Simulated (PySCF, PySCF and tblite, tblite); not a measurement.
**butadiene (C4H6): conformers and averaged spectra**

Aim: find the conformers of butadiene (C4H6) (`C=CC=C`), weigh them, and average their properties.

Computed with tblite 0.8.0 (tight binding) and PySCF 2.14.0 (DFT, with response routines of our own); each step states its level. Atoms count from 0 throughout.

### Step 1. The molecule as given

10 atoms, charge 0, multiplicity 1; geometry from: MMFF94s geometry.

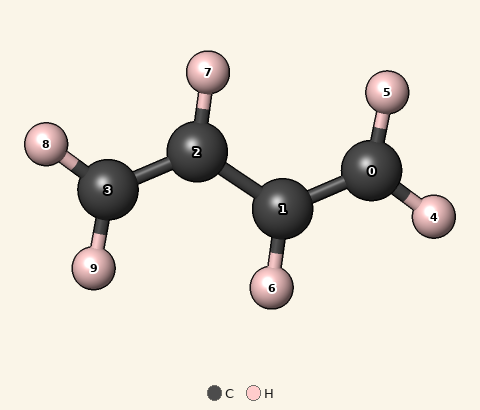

The starting geometry (carbon dark grey, hydrogen pink), atoms numbered.

### Step 2. GFN2-xTB relaxation, conformer 1

The job: settings as JSON, then the geometry in Å.

```
{"job": {"xc": "GFN2-xTB", "basis": "xTB", "kind": "relax"}, "charge": 0, "multiplicity": 1}
C     -1.756700     0.028100     0.718500
C     -0.539700    -0.420200     0.448300
C      0.543100     0.420700    -0.003800
C      1.763600    -0.023800    -0.277000
H     -2.541000    -0.646700     1.075600
H     -2.039000     1.074500     0.593000
H     -0.320200    -1.478900     0.596100
H      0.326100     1.486400    -0.144600
H      2.543900     0.641300    -0.616000
H      2.028800    -1.076700    -0.140300
```

Launch:

```sh
$ OMP_NUM_THREADS=1 python ens_run.py task.json out
```

One launch serves the whole session.

The log of the run:

```text
step      E/eV     max force
  0    -314.34152    0.739
  1    -314.35551    0.547
  2    -314.36043    0.214
  3    -314.36235    0.110
  4    -314.36326    0.072
  5    -314.36369    0.076
  6    -314.36421    0.077
  7    -314.36455    0.060
  8    -314.36470    0.031
  9    -314.36470    0.031
 10    -314.36474    0.027
 11    -314.36482    0.027
 12    -314.36487    0.022
 13    -314.36491    0.018
 14    -314.36495    0.018
 15    -314.36498    0.018
 16    -314.36500    0.019
 17    -314.36501    0.008
 18    -314.36502    0.009
 19    -314.36502    0.006
 20    -314.36503    0.005
 21    -314.36503    0.004
```

The energy fell by 0.024 eV, and the atoms moved 0.02 Å (root mean square).

GFN2-xTB relaxation, conformer 2:

The job: settings as JSON, then the geometry in Å.

```
{"job": {"xc": "GFN2-xTB", "basis": "xTB", "kind": "relax"}, "charge": 0, "multiplicity": 1}
C      1.544400     0.108300    -0.428400
C      0.689100    -0.407400     0.462200
C     -0.675100    -0.021000     0.640600
C     -1.545000     0.200700    -0.375100
H      2.566500    -0.223100    -0.468400
H      1.221300     0.880300    -1.129800
H      1.062400    -1.154000     1.171000
H     -1.029400     0.065700     1.668500
H     -2.569700     0.462300    -0.160800
H     -1.255600     0.093000    -1.402400
```

The log of the run:

```text
step      E/eV     max force
  0    -314.19617    2.130
  1    -314.22294    1.598
  2    -314.24583    0.200
  3    -314.24783    0.121
  4    -314.24978    0.113
  5    -314.25033    0.081
  6    -314.25097    0.095
  7    -314.25181    0.098
  8    -314.25242    0.056
  9    -314.25279    0.061
 10    -314.25332    0.068
 11    -314.25411    0.107
 12    -314.25524    0.127
 13    -314.25660    0.134
 14    -314.25810    0.107
 15    -314.25964    0.143
 16    -314.26106    0.120
 17    -314.26206    0.088
 18    -314.26281    0.072
 19    -314.26353    0.086
 20    -314.26443    0.116
 21    -314.26534    0.104
 22    -314.26594    0.061
 23    -314.26621    0.043
 24    -314.26641    0.043
 25    -314.26673    0.052
 26    -314.26720    0.065
 27    -314.26772    0.060
 28    -314.26816    0.066
 29    -314.26854    0.078
 30    -314.26896    0.079
 31    -314.26948    0.069
 32    -314.27010    0.089
 33    -314.27085    0.088
 34    -314.27171    0.066
 35    -314.27239    0.049
 36    -314.27262    0.028
 37    -314.27262    0.028
 38    -314.27265    0.017
 39    -314.27269    0.019
 40    -314.27272    0.017
 41    -314.27273    0.011
 42    -314.27274    0.008
 43    -314.27275    0.007
 44    -314.27275    0.008
 45    -314.27276    0.006
 46    -314.27276    0.006
 47    -314.27277    0.007
 48    -314.27277    0.008
 49    -314.27277    0.006
 50    -314.27278    0.005
 51    -314.27278    0.004
 52    -314.27278    0.004
 53    -314.27278    0.004
```

The energy fell by 0.077 eV, and the atoms moved 0.22 Å (root mean square).

### Step 3. Shieldings, conformer 1: mPW1PW91/pcSseg-1 in chloroform

The job: settings as JSON, then the geometry in Å.

```
{"job": {"xc": "mPW1PW91", "basis": "pcSseg-1", "solvent": "chloroform", "kind": "nmr", "pop": true}, "charge": 0, "multiplicity": 1}
C     -1.762303     0.024327     0.719944
C     -0.538426    -0.420622     0.457478
C      0.540314     0.423454    -0.008395
C      1.763661    -0.023777    -0.269716
H     -2.545727    -0.627550     1.066299
H     -2.023112     1.062868     0.596011
H     -0.298973    -1.468017     0.589372
H      0.302464     1.471300    -0.139936
H      2.549452     0.625872    -0.615040
H      2.021533    -1.063200    -0.146161
```

The log of the run:

```text
coarse grid: 8064 points
cycle   1  E = -155.8802339857  dE =  3.671e-01  |g| = 3.094e-01  |ddm| = 2.743e+00
cycle   2  E = -155.8867300720  dE = -6.496e-03  |g| = 2.791e-01  |ddm| = 4.904e-01
cycle   3  E = -155.9077522376  dE = -2.102e-02  |g| = 1.188e-02  |ddm| = 2.276e-01
cycle   4  E = -155.9077433881  dE =  8.849e-06  |g| = 1.415e-02  |ddm| = 1.919e-02
cycle   5  E = -155.9077929880  dE = -4.960e-05  |g| = 1.629e-03  |ddm| = 1.072e-02
cycle   6  E = -155.9077936402  dE = -6.522e-07  |g| = 1.064e-04  |ddm| = 1.277e-03
final grid: 77064 points
cycle   7  E = -155.9338569730  dE = -2.019e-05  |g| = 4.197e-03  |ddm| = 2.433e-02
cycle   8  E = -155.9338577392  dE = -7.663e-07  |g| = 3.889e-03  |ddm| = 6.628e-03
cycle   9  E = -155.9338618022  dE = -4.063e-06  |g| = 2.957e-04  |ddm| = 3.112e-03
cycle  10  E = -155.9338618172  dE = -1.494e-08  |g| = 1.667e-04  |ddm| = 3.185e-04
cycle  11  E = -155.9338618242  dE = -7.059e-09  |g| = 8.100e-06  |ddm| = 1.223e-04
cycle  12  E = -155.9338618242  dE = -1.495e-11  |g| = 6.567e-07  |ddm| = 8.575e-06
converged SCF energy = -155.9338618242

GIAO shielding tensors (ppm)
atom      isotropic    diamagn.    paramagn.     s11        s22        s33       span
  0 C       60.100     254.344    -194.244    -48.306     66.981    161.626    209.932
  1 C       39.517     255.519    -216.002    -74.739     44.445    148.846    223.585
  2 C       39.569     255.555    -215.986    -74.702     44.382    149.027    223.729
  3 C       59.988     254.481    -194.493    -48.438     66.875    161.527    209.965
  4 H       26.180      29.564      -3.384     23.894     25.529     29.117      5.223
  5 H       26.097      31.172      -5.074     23.319     25.599     29.374      6.055
  6 H       25.044      32.242      -7.198     22.558     24.232     28.342      5.784
  7 H       25.040      32.418      -7.378     22.560     24.235     28.325      5.765
  8 H       26.176      29.794      -3.617     23.890     25.531     29.109      5.219
  9 H       26.094      31.190      -5.097     23.312     25.596     29.372      6.060
```

Wall time 5.4 s (1 thread of Arm Neoverse V1, shared host); peak memory 0.46 GiB.

In short: HOMO -6.85 eV, LUMO -0.80 eV; dipole 0.00 D.

### Step 4. Single-point energy, conformer 1: PBE0/def2-SVP in chloroform

The job, as its differences from that of step 3:

```diff
@@ -1,2 +1,2 @@
-{"job": {"xc": "mPW1PW91", "basis": "pcSseg-1", "solvent": "chloroform", "kind": "nmr", "pop": true}, "charge": 0, "multiplicity": 1}
+{"job": {"xc": "PBE0", "basis": "def2-SVP", "solvent": "chloroform", "kind": "sp"}, "charge": 0, "multiplicity": 1}
 C     -1.762303     0.024327     0.719944
```

The log of the run:

```text
coarse grid: 8064 points
cycle   1  E = -155.6323918679  dE =  3.343e-01  |g| = 2.840e-01  |ddm| = 3.189e+00
cycle   2  E = -155.6392033153  dE = -6.811e-03  |g| = 2.469e-01  |ddm| = 5.668e-01
cycle   3  E = -155.6564610810  dE = -1.726e-02  |g| = 9.783e-03  |ddm| = 2.605e-01
cycle   4  E = -155.6564624918  dE = -1.411e-06  |g| = 1.043e-02  |ddm| = 1.776e-02
cycle   5  E = -155.6564898236  dE = -2.733e-05  |g| = 1.640e-03  |ddm| = 9.889e-03
cycle   6  E = -155.6564905186  dE = -6.950e-07  |g| = 8.947e-05  |ddm| = 1.542e-03
final grid: 77064 points
cycle   7  E = -155.6811949233  dE = -1.909e-05  |g| = 5.464e-03  |ddm| = 2.512e-02
cycle   8  E = -155.6811965746  dE = -1.651e-06  |g| = 4.966e-03  |ddm| = 1.064e-02
cycle   9  E = -155.6812035818  dE = -7.007e-06  |g| = 4.389e-04  |ddm| = 5.196e-03
cycle  10  E = -155.6812036279  dE = -4.606e-08  |g| = 1.215e-04  |ddm| = 4.607e-04
cycle  11  E = -155.6812036317  dE = -3.866e-09  |g| = 7.340e-06  |ddm| = 1.140e-04
cycle  12  E = -155.6812036317  dE = -1.302e-11  |g| = 4.594e-07  |ddm| = 1.091e-05
converged SCF energy = -155.6812036317
```

It took 2 s on 1 thread of Arm Neoverse V1, shared host; peak memory 0.46 GiB.

Key values: HOMO -6.76 eV, LUMO -0.67 eV; dipole 0.00 D.

### Step 5. Shieldings, conformer 2: mPW1PW91/pcSseg-1 in chloroform

The job: settings as JSON, then the geometry in Å.

```
{"job": {"xc": "mPW1PW91", "basis": "pcSseg-1", "solvent": "chloroform", "kind": "nmr", "pop": false}, "charge": 0, "multiplicity": 1}
C      1.503204     0.033700    -0.474963
C      0.720143    -0.355140     0.524565
C     -0.706261    -0.093171     0.639437
C     -1.509623     0.282075    -0.349108
H      2.554557    -0.196999    -0.491664
H      1.128314     0.604347    -1.307414
H      1.153536    -0.903096     1.352221
H     -1.121581    -0.242791     1.628420
H     -2.559476     0.457048    -0.188005
H     -1.153930     0.418681    -1.356016
```

The log of the run:

```text
coarse grid: 8064 points
cycle   1  E = -155.8735616774  dE =  3.671e-01  |g| = 3.166e-01  |ddm| = 2.755e+00
cycle   2  E = -155.8788069527  dE = -5.245e-03  |g| = 2.950e-01  |ddm| = 5.075e-01
cycle   3  E = -155.9019695287  dE = -2.316e-02  |g| = 1.072e-02  |ddm| = 2.360e-01
cycle   4  E = -155.9019840611  dE = -1.453e-05  |g| = 8.615e-03  |ddm| = 1.773e-02
cycle   5  E = -155.9020005456  dE = -1.648e-05  |g| = 3.404e-03  |ddm| = 8.262e-03
cycle   6  E = -155.9020033979  dE = -2.852e-06  |g| = 1.189e-04  |ddm| = 2.512e-03
final grid: 77064 points
cycle   7  E = -155.9280520287  dE = -2.018e-05  |g| = 4.325e-03  |ddm| = 2.072e-02
cycle   8  E = -155.9280526345  dE = -6.058e-07  |g| = 4.119e-03  |ddm| = 6.731e-03
cycle   9  E = -155.9280571624  dE = -4.528e-06  |g| = 2.480e-04  |ddm| = 3.237e-03
cycle  10  E = -155.9280571689  dE = -6.577e-09  |g| = 1.842e-04  |ddm| = 2.888e-04
cycle  11  E = -155.9280571775  dE = -8.594e-09  |g| = 1.717e-05  |ddm| = 1.393e-04
cycle  12  E = -155.9280571776  dE = -6.935e-11  |g| = 3.640e-06  |ddm| = 1.876e-05
converged SCF energy = -155.9280571776

GIAO shielding tensors (ppm)
atom      isotropic    diamagn.    paramagn.     s11        s22        s33       span
  0 C       64.988     256.061    -191.073    -49.217     69.967    174.214    223.431
  1 C       45.054     255.230    -210.176    -76.487     51.466    160.184    236.671
  2 C       45.046     255.234    -210.188    -76.497     51.454    160.182    236.680
  3 C       65.005     256.061    -191.056    -49.189     69.980    174.224    223.413
  4 H       26.182      29.620      -3.438     23.887     25.500     29.159      5.271
  5 H       25.554      32.405      -6.851     23.130     24.649     28.885      5.755
  6 H       25.259      31.034      -5.775     23.487     24.194     28.097      4.610
  7 H       25.261      31.041      -5.780     23.488     24.193     28.102      4.614
  8 H       26.184      29.626      -3.442     23.890     25.500     29.162      5.272
  9 H       25.557      32.406      -6.849     23.134     24.652     28.886      5.752
```

Wall time 4.2 s (1 thread of Arm Neoverse V1, shared host); peak memory 0.48 GiB.

In short: HOMO -6.83 eV, LUMO -1.01 eV; dipole 0.02 D.

### Step 6. Single-point energy, conformer 2: PBE0/def2-SVP in chloroform

The job, as its differences from that of step 5:

```diff
@@ -1,2 +1,2 @@
-{"job": {"xc": "mPW1PW91", "basis": "pcSseg-1", "solvent": "chloroform", "kind": "nmr", "pop": false}, "charge": 0, "multiplicity": 1}
+{"job": {"xc": "PBE0", "basis": "def2-SVP", "solvent": "chloroform", "kind": "sp"}, "charge": 0, "multiplicity": 1}
 C      1.503204     0.033700    -0.474963
```

The log of the run:

```text
coarse grid: 8064 points
cycle   1  E = -155.6259997318  dE =  3.342e-01  |g| = 2.909e-01  |ddm| = 3.204e+00
cycle   2  E = -155.6317701343  dE = -5.770e-03  |g| = 2.620e-01  |ddm| = 5.693e-01
cycle   3  E = -155.6508608985  dE = -1.909e-02  |g| = 1.173e-02  |ddm| = 2.666e-01
cycle   4  E = -155.6508629714  dE = -2.073e-06  |g| = 1.190e-02  |ddm| = 2.246e-02
cycle   5  E = -155.6508992818  dE = -3.631e-05  |g| = 2.519e-03  |ddm| = 1.215e-02
cycle   6  E = -155.6509008567  dE = -1.575e-06  |g| = 1.025e-04  |ddm| = 2.373e-03
final grid: 77064 points
cycle   7  E = -155.6755619986  dE = -1.881e-05  |g| = 5.609e-03  |ddm| = 2.259e-02
cycle   8  E = -155.6755634317  dE = -1.433e-06  |g| = 5.221e-03  |ddm| = 1.078e-02
cycle   9  E = -155.6755711157  dE = -7.684e-06  |g| = 3.334e-04  |ddm| = 5.265e-03
cycle  10  E = -155.6755711363  dE = -2.061e-08  |g| = 1.713e-04  |ddm| = 4.091e-04
cycle  11  E = -155.6755711440  dE = -7.693e-09  |g| = 1.431e-05  |ddm| = 1.612e-04
cycle  12  E = -155.6755711440  dE = -5.269e-11  |g| = 3.068e-06  |ddm| = 2.374e-05
converged SCF energy = -155.6755711440
```

Run time: 1.9 s. Hardware: 1 thread of Arm Neoverse V1, shared host; peak memory 0.48 GiB.

In short: HOMO -6.74 eV, LUMO -0.86 eV; dipole 0.05 D.

### Step 7. Couplings, conformer 1: B3LYP/pcJ-1

The job: settings as JSON, then the geometry in Å.

```
{"job": {"xc": "B3LYP", "basis": "pcJ-1", "kind": "j"}, "charge": 0, "multiplicity": 1}
C     -1.762303     0.024327     0.719944
C     -0.538426    -0.420622     0.457478
C      0.540314     0.423454    -0.008395
C      1.763661    -0.023777    -0.269716
H     -2.545727    -0.627550     1.066299
H     -2.023112     1.062868     0.596011
H     -0.298973    -1.468017     0.589372
H      0.302464     1.471300    -0.139936
H      2.549452     0.625872    -0.615040
H      2.021533    -1.063200    -0.146161
```

The log of the run:

```text
coarse grid: 8064 points
cycle   1  E = -155.9351802821  dE =  3.201e-01  |g| = 3.731e-01  |ddm| = 2.528e+00
cycle   2  E = -155.9335729274  dE =  1.607e-03  |g| = 3.834e-01  |ddm| = 6.083e-01
cycle   3  E = -155.9729318997  dE = -3.936e-02  |g| = 2.753e-02  |ddm| = 3.265e-01
cycle   4  E = -155.9728125811  dE =  1.193e-04  |g| = 3.535e-02  |ddm| = 4.394e-02
cycle   5  E = -155.9731245149  dE = -3.119e-04  |g| = 1.623e-03  |ddm| = 2.440e-02
cycle   6  E = -155.9731250552  dE = -5.404e-07  |g| = 2.350e-04  |ddm| = 1.678e-03
final grid: 77064 points
cycle   7  E = -156.0075015353  dE = -7.591e-05  |g| = 4.940e-03  |ddm| = 1.953e-02
cycle   8  E = -156.0075010527  dE =  4.826e-07  |g| = 5.050e-03  |ddm| = 7.879e-03
cycle   9  E = -156.0075078159  dE = -6.763e-06  |g| = 4.850e-04  |ddm| = 4.171e-03
cycle  10  E = -156.0075078034  dE =  1.250e-08  |g| = 5.321e-04  |ddm| = 6.936e-04
cycle  11  E = -156.0075078742  dE = -7.074e-08  |g| = 8.350e-06  |ddm| = 3.549e-04
cycle  12  E = -156.0075078742  dE = -6.310e-12  |g| = 5.552e-06  |ddm| = 1.046e-05
converged SCF energy = -156.0075078742

Indirect spin-spin couplings (Hz)
  i      j    bonds     total        FC       PSO       DSO        SD
  0 C    1 C    1     77.175    86.720    -9.681     0.136         -
  0 C    2 C    2      0.663     0.624     0.091    -0.053         -
  0 C    3 C    3      8.292     7.728     0.667    -0.103         -
  0 C    4 H    1    165.689   164.703     0.470     0.516         -
  0 C    5 H    1    161.979   160.990     0.437     0.553         -
  0 C    6 H    2      0.892     2.610    -1.147    -0.572         -
  0 C    7 H    3      5.508     5.795    -0.225    -0.062         -
  0 C    8 H    4     -0.372    -0.431     0.427    -0.367         -
  0 C    9 H    4     -1.393    -1.509     0.440    -0.324         -
  1 C    2 C    1     56.917    59.690    -2.976     0.202         -
  1 C    3 C    2      0.675     0.636     0.091    -0.052         -
  1 C    4 H    2     -0.728     1.044    -1.210    -0.561         -
  1 C    5 H    2     -1.882     0.020    -1.357    -0.544         -
  1 C    6 H    1    158.466   157.415     0.244     0.808         -
  1 C    7 H    2      4.873     5.493    -0.309    -0.311         -
  1 C    8 H    3     14.033    14.123     0.421    -0.510         -
  1 C    9 H    3     10.013    10.150    -0.128    -0.009         -
  2 C    3 C    1     77.173    86.719    -9.681     0.136         -
  2 C    4 H    3     14.023    14.112     0.421    -0.510         -
  2 C    5 H    3      9.980    10.117    -0.127    -0.010         -
  2 C    6 H    2      4.847     5.469    -0.311    -0.310         -
  2 C    7 H    1    158.558   157.507     0.243     0.807         -
  2 C    8 H    2     -0.700     1.070    -1.208    -0.562         -
  2 C    9 H    2     -1.892     0.010    -1.359    -0.544         -
  3 C    4 H    4     -0.385    -0.445     0.427    -0.367         -
  3 C    5 H    4     -1.397    -1.513     0.441    -0.325         -
  3 C    6 H    3      5.547     5.834    -0.227    -0.060         -
  3 C    7 H    2      0.910     2.628    -1.146    -0.572         -
  3 C    8 H    1    165.698   164.713     0.469     0.516         -
  3 C    9 H    1    161.955   160.966     0.436     0.553         -
  4 H    5 H    2      0.155    -0.087     3.910    -3.668         -
  4 H    6 H    3     11.463    11.906     0.342    -0.785         -
  4 H    7 H    4     -1.051    -0.877     1.639    -1.812         -
  4 H    8 H    5      1.432     1.523     1.273    -1.364         -
  4 H    9 H    5      0.927     1.011     0.894    -0.978         -
  5 H    6 H    3     17.704    18.250     2.866    -3.412         -
  5 H    7 H    4     -0.907    -0.909    -1.267     1.269         -
  5 H    8 H    5      0.926     1.011     0.896    -0.981         -
  5 H    9 H    5      0.879     0.990     1.219    -1.330         -
  6 H    7 H    3     10.745    10.955     2.919    -3.129         -
  6 H    8 H    4     -1.043    -0.870     1.638    -1.812         -
  6 H    9 H    4     -0.908    -0.910    -1.279     1.282         -
  7 H    8 H    3     11.431    11.874     0.347    -0.790         -
  7 H    9 H    3     17.689    18.235     2.866    -3.412         -
  8 H    9 H    2      0.145    -0.097     3.907    -3.665         -
```

Wall time 8.4 s (1 thread of Arm Neoverse V1, shared host); peak memory 0.7 GiB.

Key values: HOMO -6.60 eV, LUMO -0.97 eV; dipole 0.00 D.

[end of part 1 of 2]
